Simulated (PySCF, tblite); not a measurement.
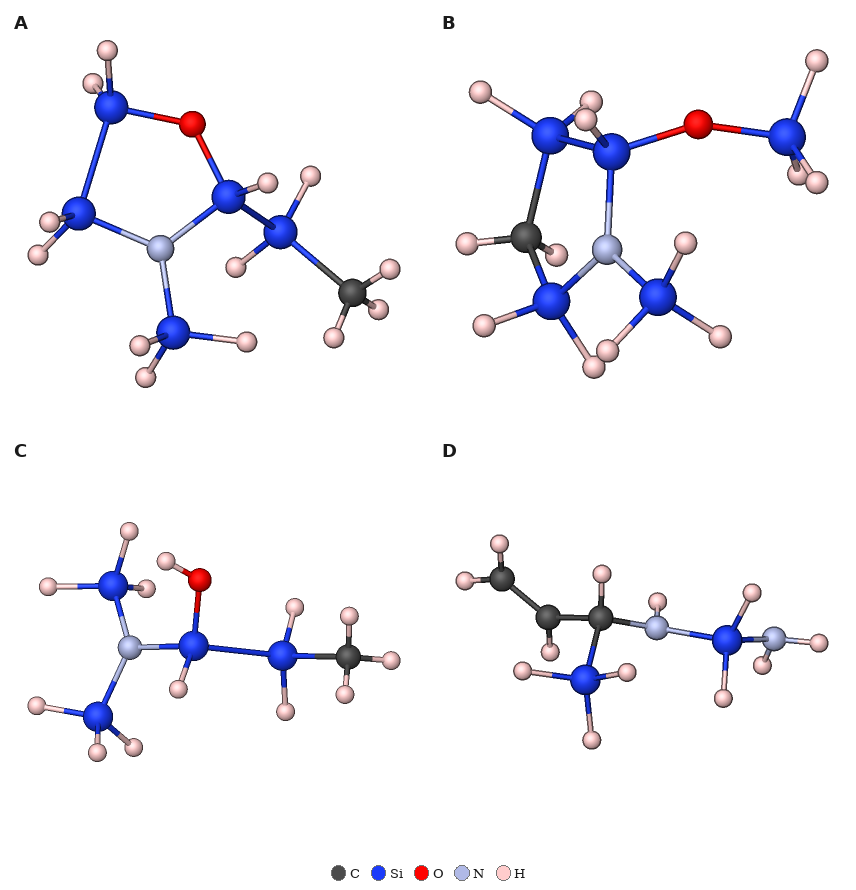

(Drawn from a calculation with PySCF and tblite.)

```xyz
21
charge 0, multiplicity 1
C     2.9657   -1.4904    0.1731
Si    2.1499    0.1934   -0.1694
Si    0.1747    0.3548    0.9863
O    -0.1274    1.9508    1.1772
Si   -1.4468    2.7561    0.6339
Si   -2.4386    0.9524   -0.3792
N    -1.2127   -0.2177    0.0748
Si   -1.3540   -1.8825   -0.3922
H     2.3305   -2.3105   -0.1505
H     3.9135   -1.5850   -0.3474
H     3.1616   -1.6293    1.2332
H     2.0342    0.3241   -1.6385
H     3.1360    1.2246    0.2087
H     0.0324   -0.1948    2.3436
H    -2.0550    3.3346    1.8359
H    -0.8848    3.8285   -0.1932
H    -3.7268    0.4671    0.1402
H    -2.5227    0.9357   -1.8493
H    -0.2968   -2.6061    0.3169
H    -2.6733   -2.3864   -0.0078
H    -1.1687   -2.0023   -1.8422
```

### Which picture belongs to the input above?

A. The file holds CH13NOSi5, `C[SiH2][Si@H]1O[SiH2][SiH2]N1[SiH3]`.

Wall-clock times: PySCF (21 atoms), 73 s, on one thread of Arm Neoverse V1. The hosts were shared with other jobs.
